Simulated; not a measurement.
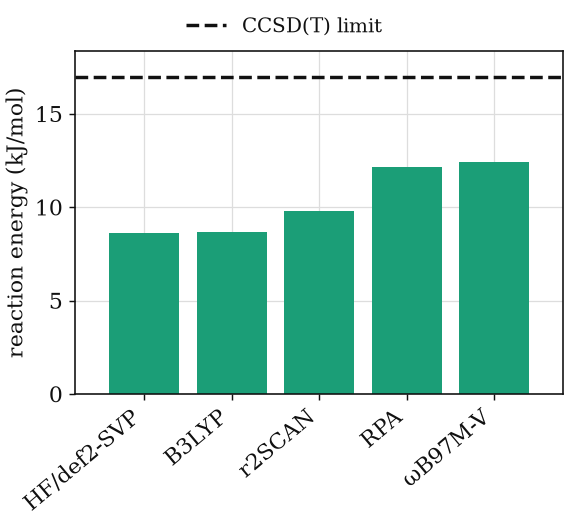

Electronic reaction energy of C₂H₄F₃N (NCC(F)(F)F) + H₂O (O) → C₂H₃F₃O (OCC(F)(F)F) + NH₃ (N) (SMILES in brackets) at several levels (functionals in def2-TZVPP unless a basis is named), isolated molecules at PBE0-D4 triple-zeta geometries, minima by their frequencies, no zero-point or thermal terms. The line is frozen-core CCSD(T) at the basis limit (MP2 extrapolated from triple and quadruple zeta, plus CCSD(T) less MP2 in a smaller set). RPA holds a correlation term that converges slowly with the basis, so part of the distance to the limit is basis error. No dispersion term is added to B3LYP and r2SCAN. The distance of HF/def2-SVP to the limit includes basis error.

### What range do the values span, the line included?

From 8.6 kJ/mol (HF/def2-SVP) to 17.0 kJ/mol (CCSD(T) limit).

### What do zero-point energy and temperature add?

Zero-point change 1.2 kJ/mol; at 298.15 K and 1 bar the CCSD(T) limit plus thermal terms gives an enthalpy of reaction of 17.7 and a free energy of 17.7 kJ/mol (harmonic PBE0-D4 modes, ideal gas).
